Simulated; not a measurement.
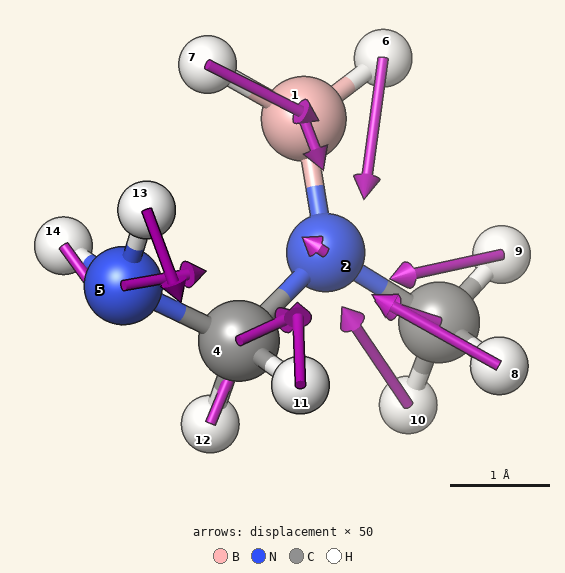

This is a relaxation of C$_{2}$H$_{9}$BN$_{2}$. The starting structure is drawn; purple arrows show the displacements, 50 times their true length. The two geometries are superimposed by the best rigid fit.

A ball-and-stick model, seen at a tilt.

The start comes from PBE-D4/def2-SVP.

Theory: RKS PBE0-D4/def2-TZVP. Set-up: force threshold 0.005 eV/Å; at most 150 steps.

Q: Atoms of which element are displaced furthest, and by how much?

A: Hydrogen: up to 0.031 Å, against 0.020 Å for nitrogen.

Q: What did the optimiser do to the structure, and how much energy did it gain?

A: The atom that moves furthest after the best rigid fit is an H atom (0.031 Å). Largest moves by element: H 0.031 Å, N 0.020 Å, C 0.017 Å, B 0.011 Å. Some distances before and after: B–H 1.216 → 1.196 Å, C–N 1.488 → 1.470 Å, C–H 1.115 → 1.097 Å, C–H 1.104 → 1.088 Å. Over 6 geometry steps the energy falls by 1.35 kcal/mol. Largest force component: 0.56 eV/Å at the start, 0.00087 eV/Å at the end.

Time and hardware: the PBE0-D4/def2-TZVP relaxation behind this (14 atoms in its input) took 10 s (wall time) on 4 threads of AMD EPYC 9R45. Launch command: `dft run in.yaml --threads 4 --pin off --events-out ev --progress --plain --max-ram 10444MiB`. The host was shared, so the time is rough. The program was a development build.
